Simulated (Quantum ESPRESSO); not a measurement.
# black arsenene, 1 layer: a series in strain along the second axis, part 3 of 6

What law, if any, do the results for black arsenene, 1 layer follow against strain along the second axis?

Quantum ESPRESSO 7.5; plane-wave DFT, PBE, GBRV ultrasoft pseudopotentials.

So far. Step 2 (Relaxing cell and ions of the reference):  The last row is no step: it is a fresh SCF in the final cell with a new plane-wave basis, -0 meV from the row before. Step 3 (Relaxation with pw.x, -4 %): The relaxation lowers the energy by 1 meV an atom.

## Step 5: Potential by pp.x, -4 %

plot_num = 11 writes the bare and Hartree potential, from which vacuum levels or, in a crystal, the mean potential are read.

Contents of m0.pot.in:

```
&inputpp
  prefix = 'm0.scf'
  outdir = './out'
  filplot = 'm0.pot.dat'
  plot_num = 11
/
```

Launch:

```sh
$ OMP_NUM_THREADS=1 mpirun -n 4 pp.x -in m0.pot.in > m0.pot.out
```

Log:

```text
[banner, memory and clock lines left out]
Program POST-PROC v.7.5 starts

          URL

     ./out/m0.scf.save/

     IMPORTANT: XC functional enforced from input :
     Exchange-correlation= PBE
                           (   1   4   3   4   0   0   0)
     Any further DFT definition will be discarded
     Please, verify this is what you really want

     negative rho (up, down):  3.793E-04 0.000E+00

     Calling punch_plot, plot_num =  11
     Writing data to file  m0.pot.dat
     Message from routine chdens:
     namelist plot not found or invalid, exiting
```

The job ended after 0.91 s (4 MPI ranks of Arm Neoverse V1, shared host; peak memory 0.11 GiB; 3.3 s of CPU time).

This step gave:

| Property | Result |
| --- | --- |
| slope of the potential above | 9.23e-5 eV/Å |
| upper vacuum line continued to the top atoms, over the valence top | 4.550 eV |
| slope of the potential below | -2.89e-4 eV/Å |
| lower vacuum line continued to the bottom atoms, over the valence top | 4.549 eV |
| vacuum level at the upper face over the valence top of the mesh | 4.550 eV |
| vacuum level at the lower face over the valence top of the mesh | 4.550 eV |

The potential energy, planar mean oscillates, so the rows of the table below give means over windows of 1 Å about each position, cut where the curve ends. Its maxima inside the range that stand out by 2 % of the span (Å: eV): 7.6: 33.4, 8.7: 1.09, 9.9: 33.4. Its minima: 6.9: -1.96, 8.3: -2.48, 9.2: -2.48, 10.6: -1.96.

Electrostatic potential energy of an electron; zero at the highest filled level of the SCF mesh. Table of potential energy, planar mean by z; means over each step:

```csv
z (Å),"potential energy, planar mean (eV)"
0,4.55
1,4.55
2,4.55
3,4.55
4,4.55
5,4.50
6,3.62
7,9.86
8,11.5
9,0.346
10,21.4
11,1.49
12,4.35
13,4.54
14,4.55
15,4.55
16,4.55
17,4.55
```

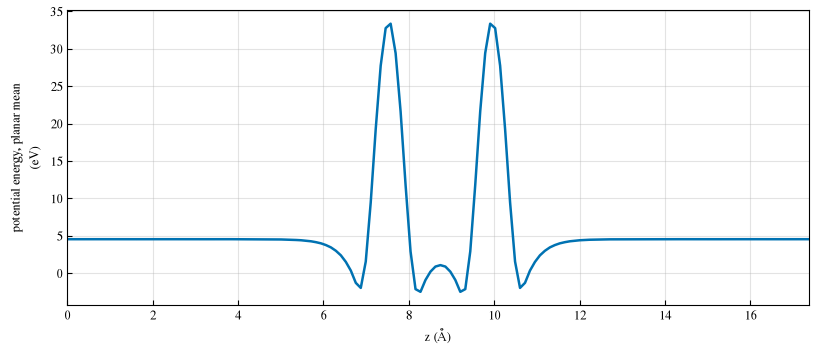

Potential energy, planar mean against z.

## Step 6: Band structure, -4 %

Bands along a path place the edges.

Contents of m0.bands.in:

```
&control
  prefix = 'm0.bands'
  outdir = './out'
  pseudo_dir = './pseudo'
  calculation = 'bands'
/
&system
  ibrav = 0
  nat = 4
  ntyp = 1
  ecutwfc = 40
  ecutrho = 200
  occupations = 'smearing'
  smearing = 'fd'
  degauss = 0.002
  nbnd = 16
/
&electrons
  conv_thr = 1e-07
  mixing_beta = 0.4
  electron_maxstep = 120
  mixing_mode = 'plain'
/
ATOMIC_SPECIES
  As  74.9216  as_pbe_v1.uspp.F.UPF
CELL_PARAMETERS angstrom
  4.75588071800000 0.00000000000000 0.00000000000000
  0.00000000000000 3.54444591456000 0.00000000000000
  0.00000000000000 0.00000000000000 17.48000000000000
ATOMIC_POSITIONS crystal
  As  0.068469552300 0.000000000000 0.430985534200
  As  0.431611633700 0.500000000000 0.430986798900
  As  0.568388366300 0.500000000000 0.569013201100
  As  0.931530447700 0.000000000000 0.569014465800
K_POINTS crystal_b
5
  0.0000000000 0.0000000000 0.0000000000 12
  0.5000000000 0.0000000000 0.0000000000 12
  0.5000000000 0.5000000000 0.0000000000 12
  0.0000000000 0.5000000000 0.0000000000 12
  0.0000000000 0.0000000000 0.0000000000 1
```

Launch:

```sh
$ cp -r out/m0.scf.save out/m0.bands.save
$ cp out/m0.scf.xml out/m0.bands.xml
$ OMP_NUM_THREADS=1 mpirun -n 4 pw.x -nk 4 -in m0.bands.in > m0.bands.out
```

Log:

```text
[banner, memory and clock lines left out]
Program PWSCF v.7.5 starts

          URL

     Atomic positions and unit cell read from directory:
     ./out/m0.bands.save/

     Message from routine setup:
     using ibrav=0 with symmetry is DISCOURAGED, use correct ibrav instead

     G-vector sticks info

     bravais-lattice index     =            0
     lattice parameter (alat)  =       8.9873  a.u.
     unit-cell volume          =    1988.4622 (a.u.)^3
     number of atoms/cell      =            4
     number of atomic types    =            1
     number of electrons       =        20.00
     number of Kohn-Sham states=           16
     kinetic-energy cutoff     =      40.0000  Ry
     charge density cutoff     =     200.0000  Ry
     Exchange-correlation= SLA  PW   PBE  PBE
                           (   1   4   3   4   0   0   0)

     celldm(1)=   8.987312  celldm(2)=   0.000000  celldm(3)=   0.000000
     celldm(4)=   0.000000  celldm(5)=   0.000000  celldm(6)=   0.000000

     crystal axes: (cart. coord. in units of alat)
               a(1) = (   1.000000   0.000000   0.000000 )
               a(2) = (   0.000000   0.745276   0.000000 )
               a(3) = (   0.000000   0.000000   3.675450 )

     reciprocal axes: (cart. coord. in units 2 pi/alat)
               b(1) = (  1.000000  0.000000  0.000000 )
               b(2) = (  0.000000  1.341784  0.000000 )
               b(3) = (  0.000000  0.000000  0.272076 )

     PseudoPot. # 1 for As read from file:
     ./pseudo/as_pbe_v1.uspp.F.UPF
     Pseudo is Ultrasoft + core correction, Zval =  5.0
     Generated by new atomic code, or converted to UPF format
     Using radial grid of  875 points,  6 beta functions with:
                l(1) =   0
                l(2) =   0
                l(3) =   1
                l(4) =   1
                l(5) =   2
                l(6) =   2
     Q(r) pseudized with  8 coefficients,  rinner =    1.300   1.300   1.300
                                                       1.300   1.300

     atomic species   valence    mass     pseudopotential
     As                5.00    74.92160     As( 1.00)

      4 Sym. Ops., with inversion, found

   Cartesian axes

     site n.     atom                  positions (alat units)
         1        As     tau(   1) = (   0.0684696   0.0000000   1.5840656  )
         2        As     tau(   2) = (   0.4316116   0.3726382   1.5840703  )
         3        As     tau(   3) = (   0.5683884   0.3726382   2.0913794  )
         4        As     tau(   4) = (   0.9315304   0.0000000   2.0913840  )

     number of k points=    49  Fermi-Dirac smearing, width (Ry)=  0.0020
                       cart. coord. in units 2pi/alat
        k(    1) = (   0.0000000   0.0000000   0.0000000), wk =   0.0408163
        k(    2) = (   0.0416667   0.0000000   0.0000000), wk =   0.0408163
        k(    3) = (   0.0833333   0.0000000   0.0000000), wk =   0.0408163
        k(    4) = (   0.1250000   0.0000000   0.0000000), wk =   0.0408163
        k(    5) = (   0.1666667   0.0000000   0.0000000), wk =   0.0408163
        k(    6) = (   0.2083333   0.0000000   0.0000000), wk =   0.0408163
        k(    7) = (   0.2500000   0.0000000   0.0000000), wk =   0.0408163
        k(    8) = (   0.2916667   0.0000000   0.0000000), wk =   0.0408163
        k(    9) = (   0.3333333   0.0000000   0.0000000), wk =   0.0408163
        k(   10) = (   0.3750000   0.0000000   0.0000000), wk =   0.0408163
        k(   11) = (   0.4166667   0.0000000   0.0000000), wk =   0.0408163
        k(   12) = (   0.4583333   0.0000000   0.0000000), wk =   0.0408163
        k(   13) = (   0.5000000   0.0000000   0.0000000), wk =   0.0408163
        k(   14) = (   0.5000000   0.0559077   0.0000000), wk =   0.0408163
        k(   15) = (   0.5000000   0.1118153   0.0000000), wk =   0.0408163
        k(   16) = (   0.5000000   0.1677230   0.0000000), wk =   0.0408163
        k(   17) = (   0.5000000   0.2236307   0.0000000), wk =   0.0408163
        k(   18) = (   0.5000000   0.2795383   0.0000000), wk =   0.0408163
        k(   19) = (   0.5000000   0.3354460   0.0000000), wk =   0.0408163
        k(   20) = (   0.5000000   0.3913537   0.0000000), wk =   0.0408163
        k(   21) = (   0.5000000   0.4472613   0.0000000), wk =   0.0408163
        k(   22) = (   0.5000000   0.5031690   0.0000000), wk =   0.0408163
        k(   23) = (   0.5000000   0.5590767   0.0000000), wk =   0.0408163
        k(   24) = (   0.5000000   0.6149843   0.0000000), wk =   0.0408163
        k(   25) = (   0.5000000   0.6708920   0.0000000), wk =   0.0408163
        k(   26) = (   0.4583333   0.6708920   0.0000000), wk =   0.0408163
        k(   27) = (   0.4166667   0.6708920   0.0000000), wk =   0.0408163
        k(   28) = (   0.3750000   0.6708920   0.0000000), wk =   0.0408163
        k(   29) = (   0.3333333   0.6708920   0.0000000), wk =   0.0408163
        k(   30) = (   0.2916667   0.6708920   0.0000000), wk =   0.0408163
        k(   31) = (   0.2500000   0.6708920   0.0000000), wk =   0.0408163
        k(   32) = (   0.2083333   0.6708920   0.0000000), wk =   0.0408163
        k(   33) = (   0.1666667   0.6708920   0.0000000), wk =   0.0408163
        k(   34) = (   0.1250000   0.6708920   0.0000000), wk =   0.0408163
        k(   35) = (   0.0833333   0.6708920   0.0000000), wk =   0.0408163
        k(   36) = (   0.0416667   0.6708920   0.0000000), wk =   0.0408163
        k(   37) = (   0.0000000   0.6708920   0.0000000), wk =   0.0408163
        k(   38) = (   0.0000000   0.6149843   0.0000000), wk =   0.0408163
        k(   39) = (   0.0000000   0.5590767   0.0000000), wk =   0.0408163
        k(   40) = (   0.0000000   0.5031690   0.0000000), wk =   0.0408163
        k(   41) = (   0.0000000   0.4472613   0.0000000), wk =   0.0408163
        k(   42) = (   0.0000000   0.3913537   0.0000000), wk =   0.0408163
        k(   43) = (   0.0000000   0.3354460   0.0000000), wk =   0.0408163
        k(   44) = (   0.0000000   0.2795383   0.0000000), wk =   0.0408163
        k(   45) = (   0.0000000   0.2236307   0.0000000), wk =   0.0408163
        k(   46) = (   0.0000000   0.1677230   0.0000000), wk =   0.0408163
        k(   47) = (   0.0000000   0.1118153   0.0000000), wk =   0.0408163
        k(   48) = (   0.0000000   0.0559077   0.0000000), wk =   0.0408163
        k(   49) = (   0.0000000   0.0000000   0.0000000), wk =   0.0408163

     Dense  grid:    94927 G-vectors     FFT dimensions: (  45,  32, 150)

     Smooth grid:    67991 G-vectors     FFT dimensions: (  40,  27, 135)

     The potential is recalculated from file :
     ./out/m0.bands.save/charge-density

     negative rho (up, down):  3.793E-04 0.000E+00
[...]
-14.4411 -14.1486 -10.1860  -9.8337  -4.2337  -3.7863  -2.6669  -2.4382
    -2.1407  -1.4585   0.4139   0.8622   1.4328   1.8659   2.0157   2.2816

          k = 0.5000 0.0000 0.0000 (  8534 PWs)   bands (ev):

   -14.2961 -14.2953 -10.0227 -10.0225  -4.0156  -4.0147  -2.5506  -2.5500
    -1.7810  -1.7805   0.6485   0.6486   1.6343   1.6344   2.1325   2.1327

          k = 0.5000 0.0559 0.0000 (  8502 PWs)   bands (ev):

   -14.2790 -14.2782 -10.0172 -10.0170  -4.0063  -4.0054  -2.8370  -2.8365
    -1.6481  -1.6476   0.7421   0.7424   1.6247   1.6248   2.1708   2.1710

          k = 0.5000 0.1118 0.0000 (  8526 PWs)   bands (ev):

   -14.2279 -14.2271 -10.0020 -10.0019  -3.9822  -3.9814  -3.3754  -3.3750
    -1.5510  -1.5504   0.9675   0.9681   1.6381   1.6383   2.2948   2.2950

          k = 0.5000 0.1677 0.0000 (  8510 PWs)   bands (ev):

   -14.1434 -14.1426  -9.9815  -9.9814  -4.0435  -4.0429  -3.8589  -3.8581
    -1.6319  -1.6312   1.1585   1.1592   1.7573   1.7576   2.5480   2.5481

          k = 0.5000 0.2236 0.0000 (  8512 PWs)   bands (ev):

   -14.0267 -14.0259  -9.9633  -9.9633  -4.5612  -4.5609  -3.8588  -3.8580
    -1.8529  -1.8524   1.2538   1.2544   1.9349   1.9352   2.9632   2.9633

          k = 0.5000 0.2795 0.0000 (  8508 PWs)   bands (ev):

   -13.8796 -13.8788  -9.9589  -9.9589  -5.0709  -5.0706  -3.8210  -3.8203
    -2.1461  -2.1458   1.3301   1.3306   2.0877   2.0880   3.4644   3.4647

          k = 0.5000 0.3354 0.0000 (  8480 PWs)   bands (ev):

   -13.7049 -13.7041  -9.9828  -9.9828  -5.4990  -5.4988  -3.8256  -3.8252
    -2.4354  -2.4353   1.4126   1.4132   2.2188   2.2192   3.9447   3.9451

          k = 0.5000 0.3914 0.0000 (  8498 PWs)   bands (ev):

   -13.5073 -13.5065 -10.0497 -10.0495  -5.8190  -5.8190  -3.9306  -3.9305
    -2.6377  -2.6374   1.4859   1.4866   2.3457   2.3461   4.3196   4.3199

          k = 0.5000 0.4473 0.0000 (  8498 PWs)   bands (ev):

   -13.2940 -13.2932 -10.1668 -10.1666  -6.0151  -6.0150  -4.1632  -4.1630
    -2.7098  -2.7091   1.5213   1.5222   2.4874   2.4878   4.4590   4.4592

          k = 0.5000 0.5032 0.0000 (  8514 PWs)   bands (ev):

   -13.0772 -13.0763 -10.3261 -10.3258  -6.0865  -6.0864  -4.4753  -4.4750
    -2.6897  -2.6889   1.5044   1.5055   2.6564   2.6568   4.4716   4.4721

          k = 0.5000 0.5591 0.0000 (  8506 PWs)   bands (ev):

   -12.8776 -12.8768 -10.4991 -10.4987  -6.0517  -6.0515  -4.7997  -4.7993
    -2.6365  -2.6355   1.4523   1.4537   2.8403   2.8407   4.5113   4.5121

          k = 0.5000 0.6150 0.0000 (  8506 PWs)   bands (ev):

   -12.7287 -12.7279 -10.6394 -10.6390  -5.9535  -5.9532  -5.0738  -5.0734
    -2.5898  -2.5888   1.4008   1.4022   2.9962   2.9966   4.5747   4.5756

          k = 0.5000 0.6709 0.0000 (  8496 PWs)   bands (ev):

   -12.6720 -12.6711 -10.6946 -10.6942  -5.8894  -5.8891  -5.1965  -5.1962
    -2.5718  -2.5708   1.3798   1.3813   3.0604   3.0607   4.6477   4.6486

          k = 0.4583 0.6709 0.0000 (  8516 PWs)   bands (ev):

   -12.6770 -12.6761 -10.6935 -10.6931  -5.8819  -5.8816  -5.1711  -5.1708
    -2.5741  -2.5731   1.3786   1.3800   2.9610   2.9613   4.5843   4.5848

          k = 0.4167 0.6709 0.0000 (  8496 PWs)   bands (ev):

   -12.6915 -12.6907 -10.6904 -10.6900  -5.8572  -5.8570  -5.0979  -5.0976
    -2.5805  -2.5795   1.3697   1.3711   2.7064   2.7067   4.4006   4.4011

          k = 0.3750 0.6709 0.0000 (  8500 PWs)   bands (ev):

   -12.7142 -12.7134 -10.6861 -10.6858  -5.8113  -5.8111  -4.9842  -4.9840
    -2.5900  -2.5891   1.3339   1.3353   2.3853   2.3854   4.0848   4.0852

          k = 0.3333 0.6709 0.0000 (  8520 PWs)   bands (ev):

   -12.7431 -12.7422 -10.6817 -10.6814  -5.7402  -5.7401  -4.8391  -4.8390
    -2.6013  -2.6005   1.2270   1.2281   2.0939   2.0940   3.6780   3.6782

          k = 0.2917 0.6709 0.0000 (  8520 PWs)   bands (ev):

   -12.7756 -12.7748 -10.6780 -10.6777  -5.6429  -5.6429  -4.6717  -4.6717
    -2.6136  -2.6128   1.0008   1.0017   1.9112   1.9114   3.2272   3.2274

          k = 0.2500 0.6709 0.0000 (  8492 PWs)   bands (ev):

   -12.8093 -12.8085 -10.6756 -10.6753  -5.5213  -5.5212  -4.4910  -4.4908
    -2.6276  -2.6269   0.6883   0.6890   1.8208   1.8212   2.7707   2.7708

          k = 0.2083 0.6709 0.0000 (  8502 PWs)   bands (ev):

   -12.8420 -12.8412 -10.6746 -10.6744  -5.3810  -5.3808  -4.3047  -4.3044
    -2.6475  -2.6470   0.3675   0.3681   1.7412   1.7416   2.3552   2.3553

          k = 0.1667 0.6709 0.0000 (  8508 PWs)   bands (ev):

   -12.8715 -12.8708 -10.6749 -10.6747  -5.2313  -5.2311  -4.1191  -4.1187
    -2.6826  -2.6821   0.0951   0.0957   1.5564   1.5566   2.0805   2.0806

          k = 0.1250 0.6709 0.0000 (  8512 PWs)   bands (ev):

   -12.8962 -12.8955 -10.6761 -10.6759  -5.0861  -5.0858  -3.9385  -3.9379
    -2.7453  -2.7449  -0.0910  -0.0904   1.2322   1.2323   1.9829   1.9831

          k = 0.0833 0.6709 0.0000 (  8492 PWs)   bands (ev):

   -12.9148 -12.9141 -10.6774 -10.6772  -4.9629  -4.9625  -3.7668  -3.7660
    -2.8417  -2.8414  -0.1712  -0.1704   0.8922   0.8925   1.9536   1.9538

          k = 0.0417 0.6709 0.0000 (  8472 PWs)   bands (ev):

   -12.9263 -12.9256 -10.6784 -10.6783  -4.8796  -4.8793  -3.6190  -3.6181
    -2.9530  -2.9529  -0.1604  -0.1593   0.6193   0.6199   1.9435   1.9438

          k = 0.0000 0.6709 0.0000 (  8474 PWs)   bands (ev):

   -12.9302 -12.9295 -10.6788 -10.6787  -4.8502  -4.8498  -3.5505  -3.5495
    -3.0116  -3.0115  -0.1328  -0.1314   0.5036   0.5043   1.9410   1.9412

          k = 0.0000 0.6150 0.0000 (  8478 PWs)   bands (ev):

   -13.2809 -12.5683 -11.0748 -10.2625  -4.9830  -4.7701  -3.6336  -3.5304
    -3.1038  -2.8261  -0.0990  -0.0264   0.1506   0.9091   1.6023   2.2974

          k = 0.0000 0.5591 0.0000 (  8476 PWs)   bands (ev):

   -13.6149 -12.2047 -11.4456  -9.8329  -5.1171  -4.7866  -3.7768  -3.5582
    -3.0737  -2.5918  -0.1334   0.0535   0.2090   1.2993   1.3540   2.6579

          k = 0.0000 0.5032 0.0000 (  8446 PWs)   bands (ev):

   -13.9269 -11.8494 -11.7877  -9.3993  -5.2146  -4.8951  -3.9601  -3.6027
    -2.9508  -2.3423  -0.3210   0.2584   0.5488   1.0816   1.8285   3.0089

          k = 0.0000 0.4473 0.0000 (  8458 PWs)   bands (ev):

   -14.2129 -12.0984 -11.5147  -8.9745  -5.2499  -5.0559  -4.1617  -3.6299
    -2.8118  -2.1006  -0.3745   0.3333   0.9634   1.1092   2.3217   3.3353

          k = 0.0000 0.3914 0.0000 (  8472 PWs)   bands (ev):

   -14.4702 -12.3757 -11.2131  -8.5744  -5.2339  -5.2056  -4.3639  -3.6094
    -2.7265  -1.8822  -0.2605   0.2013   1.4225   1.4393   2.8155   3.6204

          k = 0.0000 0.3354 0.0000 (  8477 PWs)   bands (ev):

   -14.6966 -12.6182 -10.9554  -8.2170  -5.4080  -5.0716  -4.5543  -3.5159
    -2.7182  -1.6969   0.0156   0.0195   1.8903   1.9008   3.2628   3.5863

          k = 0.0000 0.2795 0.0000 (  8499 PWs)   bands (ev):

   -14.8903 -12.8248 -10.7481  -7.9186  -5.5661  -4.8478  -4.7247  -3.3338
    -2.7660  -1.5489  -0.1611   0.4251   2.3100   2.4140   3.3680   3.4931

          k = 0.0000 0.2236 0.0000 (  8493 PWs)   bands (ev):

   -15.0503 -12.9948 -10.5918  -7.6884  -5.7016  -4.8693  -4.5468  -3.0625
    -2.8380  -1.4376  -0.3128   0.9044   2.5783   2.9418   3.1882   3.1933

          k = 0.0000 0.1677 0.0000 (  8477 PWs)   bands (ev):

   -15.1755 -13.1275 -10.4818  -7.5256  -5.8101  -4.9848  -4.1975  -2.9107
    -2.7236  -1.3591  -0.4336   1.4056   2.5671   2.5677   3.0477   3.4038

          k = 0.0000 0.1118 0.0000 (  8483 PWs)   bands (ev):

   -15.2654 -13.2226 -10.4108  -7.4212  -5.8891  -5.0687  -3.8498  -2.9699
    -2.3670  -1.3081  -0.5212   1.8693   1.9536   2.3078   2.9468   3.3029

          k = 0.0000 0.0559 0.0000 (  8479 PWs)   bands (ev):

   -15.3195 -13.2797 -10.3717  -7.3642  -5.9371  -5.1196  -3.5793  -3.0080
    -2.0769  -1.2798  -0.5741   1.5112   2.0119   2.2150   2.8857   3.2420

          k = 0.0000 0.0000 0.0000 (  8485 PWs)   bands (ev):

   -15.3375 -13.2988 -10.3592  -7.3462  -5.9532  -5.1366  -3.4744  -3.0211
    -1.9610  -1.2707  -0.5919   1.3477   1.8847   2.3469   2.8650   3.2217

     XML data file, pseudopotentials, collected wavefunctions

                                        0.00s GPU  (     654 calls)
```

It took 37 s on 4 MPI ranks; peak memory 0.37 GiB.

Numbers from this step:

* conduction bottom, on the run's zero: -0.5919 eV
* gap by band count: 0.5723 eV

Band numbers count within the set of bands kept for display. The electronic bands at the labelled points (eV, zero at the highest filled level of the SCF mesh; v1 is the highest filled band, c1 the lowest empty one):

| point | v4 | v3 | v2 | v1 | c1 | c2 | c3 | c4 |
| --- | --- | --- | --- | --- | --- | --- | --- | --- |
| Γ | -2.31 | -1.86 | -0.80 | -0.11 | 0.57 | 2.51 | 3.05 | 3.51 |
| X | -1.39 | -1.39 | -0.62 | -0.62 | 1.81 | 1.81 | 2.80 | 2.80 |
| S | -4.03 | -4.03 | -1.41 | -1.41 | 2.54 | 2.55 | 4.22 | 4.22 |
| Y | -2.39 | -2.39 | -1.85 | -1.85 | 1.03 | 1.03 | 1.67 | 1.67 |
| Γ | -2.31 | -1.86 | -0.80 | -0.11 | 0.57 | 2.51 | 3.05 | 3.51 |

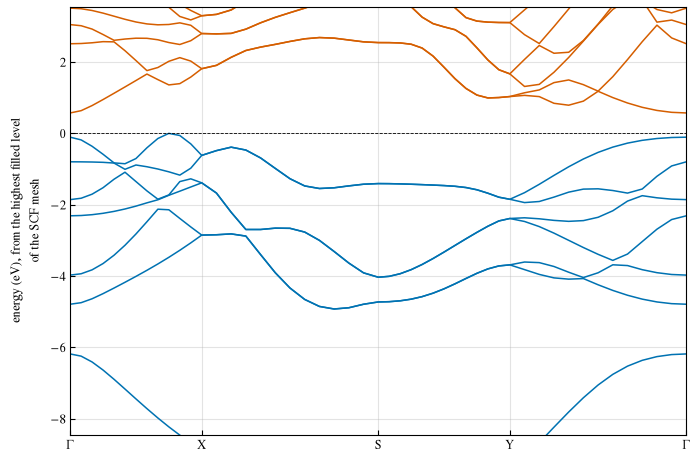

Electronic bands along the path; lines of filled and empty bands in two colours.

Along this path the valence top lies near X and the conduction bottom at Γ.

(Part 3 of 6 ends here.)

[Logs are printed without paths, hosts, clocks, repeated set-up lines and the standing remarks that a program may print on its own settings, such as how far it seeks lower states.]

[Hosts, paths, dates, database ids (printed as entryN), source tags and the programs' standing remarks are cut or masked in the printed files.]

[Maps of the electrostatic potential energy from the unnamed code leave out the sawtooth potential of an applied field or a dipole correction, so their vacuum need not be flat; planar profiles and work functions include it.]
